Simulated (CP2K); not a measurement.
**revPBE-D3(BJ)/TZV2P-MOLOPT-PBE-GTH (core potential) run of [BF2]+ (SMILES F[B+]F)**

What is the vertical ionisation energy of [BF2]+ at revPBE-D3(BJ)/TZV2P-MOLOPT-PBE-GTH (core potential)? 

The results are computed with CP2K 2026.2.

2 further runs of the same task are left out: 2 set aside as unsound or not needed.

## 1. The molecule

The species is [BF2]+ (3 atoms), meant as a singlet with charge +1. SMILES: `F[B+]F`. The shape is that of a PBE0-D4/def2-TZVP optimisation.

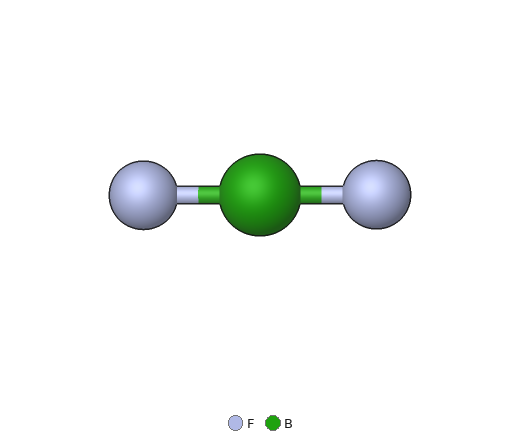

Viewed from a chosen angle; fluorine light blue, boron green.

## 2. The energy at revPBE-D3(BJ)/TZV2P-MOLOPT-PBE-GTH (core potential)

Input file mol.inp:

```
&GLOBAL
 PROJECT mol
 RUN_TYPE ENERGY
 PRINT_LEVEL MEDIUM
&END GLOBAL

&FORCE_EVAL
 METHOD Quickstep
 &DFT
  BASIS_SET_FILE_NAME BASIS_MOLOPT_UZH
  POTENTIAL_FILE_NAME POTENTIAL_UZH
  CHARGE 1
  # Quickstep
  &QS
   METHOD GPW
   EPS_DEFAULT 1.0E-10
  &END QS
  # real-space grids
  &MGRID
   CUTOFF 400
   REL_CUTOFF 50
   NGRIDS 4
  &END MGRID
  # cluster boundary conditions
  &POISSON
   PERIODIC NONE
   POISSON_SOLVER MULTIPOLE
  &END POISSON
  # SCF settings
  &SCF
   SCF_GUESS ATOMIC
   EPS_SCF 1.0E-06
   MAX_SCF 100
   ADDED_MOS 5
   &DIAGONALIZATION
    ALGORITHM STANDARD
   &END DIAGONALIZATION
   &MIXING
    METHOD BROYDEN_MIXING
    ALPHA 0.2
    NBUFFER 4
   &END MIXING
  &END SCF
  # functional
  &XC
   &XC_FUNCTIONAL
    &PBE
     PARAMETRIZATION REVPBE
    &END PBE
   &END XC_FUNCTIONAL
   &VDW_POTENTIAL
    POTENTIAL_TYPE PAIR_POTENTIAL
    &PAIR_POTENTIAL
     TYPE DFTD3(BJ)
     PARAMETER_FILE_NAME dftd3.dat
     REFERENCE_FUNCTIONAL revPBE
     R_CUTOFF 15
    &END PAIR_POTENTIAL
   &END VDW_POTENTIAL
  &END XC
  &PRINT
   &MOMENTS
    PERIODIC F
    REFERENCE COM
    MAX_MOMENT 1
   &END MOMENTS
   &MO ON
    ENERGIES T
    OCCUPATION_NUMBERS T
    NDIGITS 6
    &EACH
     QS_SCF 0
    &END EACH
    ADD_LAST NUMERIC
   &END MO
   &HIRSHFELD OFF
   &END HIRSHFELD
  &END PRINT
 &END DFT
 # atoms, cell and kinds
 &SUBSYS
  # box in angstrom
  &CELL
   ABC 7.7 9.3 7.6
   PERIODIC NONE
  &END CELL
  &COORD
   UNIT bohr
   F      0.6230616     2.1552704     0.5814687
   B      0.0000000     0.0000000     0.0000000
   F     -0.6230805    -2.1552704    -0.5814687
  &END COORD
  &TOPOLOGY
   &CENTER_COORDINATES
   &END CENTER_COORDINATES
  &END TOPOLOGY
  &KIND F
   BASIS_SET TZV2P-MOLOPT-PBE-GTH-q7
   POTENTIAL GTH-PBE-q7
  &END KIND
  &KIND B
   BASIS_SET TZV2P-MOLOPT-PBE-GTH-q3
   POTENTIAL GTH-PBE-q3
  &END KIND
 &END SUBSYS
&END FORCE_EVAL
```

Started as:

```sh
OMP_NUM_THREADS=1 cp2k.psmp -i mol.inp -o mol.out
```

Output (excerpt; [...] marks lines left out):

```text
CP2K| version string:                                       CP2K version 2026.2
[...]
 GLOBAL| Method name                                                        CP2K
[...]
 GLOBAL| Run type                                                         ENERGY
[...]
 DFT| Spin restricted Kohn-Sham (RKS) calculation                            RKS
 DFT| Multiplicity                                                             1
[...]
 DFT| Charge                                                                   1
[...]
 FUNCTIONAL| PBE:
[...]
 QS| Method:                                                                 GPW
[...]
 QS| Density cutoff [a.u.]:                                                200.0
[...]
 QS| Relative density cutoff [a.u.]:                                        25.0
[...]
                             - Atoms:                                          3
[...]
                             - Spherical basis functions:                     87
[...]
 Number of electrons:                                                         16
[...]
     1 NoMix/Diag. 0.20E+00    0.5     1.42699824       -50.3538147472 -5.04E+01
[...]
    27 Broy./Diag. 0.20E+00    0.6     0.00000053       -51.0673820781 -2.01E-06
  *** SCF run converged in    27 steps ***
[...]
  Overlap energy of the core charge distribution:               0.00001575225663
  Self energy of the core charge distribution:               -134.76096118784298
  Core Hamiltonian energy:                                     37.94375131588629
  Hartree energy:                                              55.88837926593099
  Exchange-correlation energy:                                -10.13661359952861
  Dispersion energy:                                           -0.00195362476921
  Total energy:                                               -51.06738207806688
[...]
                     Mulliken Population Analysis
 #  Atom  Element  Kind  Atomic population                           Net charge
       1     F        1          7.139973                             -0.139973
       2     B        2          1.720067                              1.279933
       3     F        1          7.139960                             -0.139960
 # Total charge                             16.000000                  1.000000
[...]
  Dipole moment [Debye]
    X=  0.2604341E-04 Y=  0.2480346E-05 Z=  0.6862721E-06  Total=      0.0000262
 ENERGY| Total FORCE_EVAL ( QS ) energy [hartree]            -51.067382078066885
[...]
```

Wall time 16 s (1 thread of Arm Neoverse V2, shared host); peak memory 0.74 GiB.

## 3. Doublet [BF2]2+ at the same level

Input file job.inp:

```
&FORCE_EVAL
 METHOD Quickstep
 &DFT
  BASIS_SET_FILE_NAME BASIS_MOLOPT_UZH
  POTENTIAL_FILE_NAME POTENTIAL_UZH
  CHARGE 2
  MULTIPLICITY 2
  SPIN_POLARIZED T
  &QS
   METHOD GPW
   EPS_DEFAULT 1.0E-10
  &END
  &MGRID
   CUTOFF 400
   REL_CUTOFF 50
   NGRIDS 4
  &END
  &POISSON
   PERIODIC NONE
   POISSON_SOLVER MULTIPOLE
  &END
  &SCF
   SCF_GUESS ATOMIC
   EPS_SCF 1.0E-05
   MAX_SCF 40
   &OT ON
    MINIMIZER DIIS
    PRECONDITIONER FULL_ALL
   &END
   &OUTER_SCF
    EPS_SCF 1.0E-05
    MAX_SCF 2
   &END
  &END
  &XC
   &XC_FUNCTIONAL
    &PBE
     PARAMETRIZATION REVPBE
    &END
   &END
   &VDW_POTENTIAL
    POTENTIAL_TYPE PAIR_POTENTIAL
    &PAIR_POTENTIAL
     TYPE DFTD3(BJ)
     PARAMETER_FILE_NAME dftd3.dat
     REFERENCE_FUNCTIONAL revPBE
     R_CUTOFF 15
    &END
   &END
  &END
  &PRINT
   &MOMENTS
    PERIODIC F
    REFERENCE COM
    MAX_MOMENT 1
   &END
   &MO_CUBES
    NLUMO 2
    NHOMO -1
    WRITE_CUBE F
   &END
   &HIRSHFELD OFF
   &END
  &END
 &END
 &SUBSYS
  &CELL
   ABC [angstrom] 7.7 9.3 7.6
   PERIODIC NONE
  &END
  &COORD
   F      0.329710     1.140520     0.307700
   B      0.000000     0.000000     0.000000
   F     -0.329720    -1.140520    -0.307700
  &END
  &TOPOLOGY
   &CENTER_COORDINATES
   &END
  &END
  &KIND F
   BASIS_SET TZV2P-MOLOPT-PBE-GTH-q7
   POTENTIAL GTH-PBE-q7
  &END
  &KIND B
   BASIS_SET TZV2P-MOLOPT-PBE-GTH-q3
   POTENTIAL GTH-PBE-q3
  &END
 &END
&END
&GLOBAL
 PROJECT job
 RUN_TYPE ENERGY
 PRINT_LEVEL MEDIUM
&END
```

Started as:

```sh
OMP_NUM_THREADS=1 cp2k.psmp -i job.inp -o job.out
```

Output (excerpt; [...] marks lines left out):

```text
CP2K| version string:                                       CP2K version 2026.2
[...]
 GLOBAL| Method name                                                        CP2K
[...]
 GLOBAL| Run type                                                         ENERGY
[...]
 DFT| Spin unrestricted (spin-polarized) Kohn-Sham calculation               UKS
 DFT| Multiplicity                                                             2
[...]
 DFT| Charge                                                                   2
[...]
 FUNCTIONAL| PBE:
[...]
 QS| Method:                                                                 GPW
[...]
 QS| Density cutoff [a.u.]:                                                200.0
[...]
 QS| Relative density cutoff [a.u.]:                                        25.0
[...]
                             - Atoms:                                          3
[...]
                             - Spherical basis functions:                     87
[...]
 Number of electrons:                                                          8
[...]
     1 OT DIIS     0.15E+00    0.9     0.14744750       -47.3244930492 -4.73E+01
[...]
    28 OT DIIS     0.15E+00    0.9     0.00000934       -50.1291009746 -6.26E-08
  *** SCF run converged in    28 steps ***
[...]
  Overlap energy of the core charge distribution:               0.00001575224705
  Self energy of the core charge distribution:               -134.76096118784298
  Core Hamiltonian energy:                                     37.19131055416174
  Hartree energy:                                              57.11887250194319
  Exchange-correlation energy:                                 -9.67638497031521
  Dispersion energy:                                           -0.00195362475670
  Total energy:                                               -50.12910097456293
[...]
                     Mulliken Population Analysis
 #  Atom  Element  Kind  Atomic population (alpha,beta) Net charge  Spin moment
       1     F        1         3.645811     3.111241     0.242948     0.534571
       2     B        2         0.708373     0.777443     1.514184    -0.069070
       3     F        1         3.645816     3.111316     0.242868     0.534500
 # Total charge and spin        8.000000     7.000000     2.000000     1.000000
[...]
 HOMO - LUMO gap [eV] :    0.591388
 ENERGY| Total FORCE_EVAL ( QS ) energy [hartree]            -50.129100974562931
[...]
```

Run time: 28 s. Hardware: 1 thread of Arm Neoverse V2, shared host; peak memory 0.65 GiB.

## 4. Results

At revPBE-D3(BJ)/TZV2P-MOLOPT-PBE-GTH (core potential):

| quantity | value |
| --- | --- |
| singlet [BF2]+: total energy | -51.06738 Eh |
| singlet [BF2]+: HOMO energy | -20.50 eV |
| singlet [BF2]+: LUMO energy | -9.39 eV |
| singlet [BF2]+: HOMO–LUMO gap | 11.11 eV |
| singlet [BF2]+: dispersion energy | -5.13 kJ/mol |
| doublet [BF2]2+: total energy | -50.12910 Eh |
| doublet [BF2]2+: HOMO energy (highest over α and β) | -31.14 eV |
| doublet [BF2]2+: LUMO energy (lowest over α and β) | -30.55 eV |
| doublet [BF2]2+: dispersion energy | -5.13 kJ/mol |
| doublet [BF2]2+: ⟨S²⟩ | 0.759 |
| vertical ionisation energy (to the doublet dication) | 25.532 eV |

In words: Removing an electron at fixed nuclei costs 25.53 eV (589 kcal/mol). −ε(HOMO) before ionisation, 20.50 eV, is 5.03 eV below this ionisation energy.
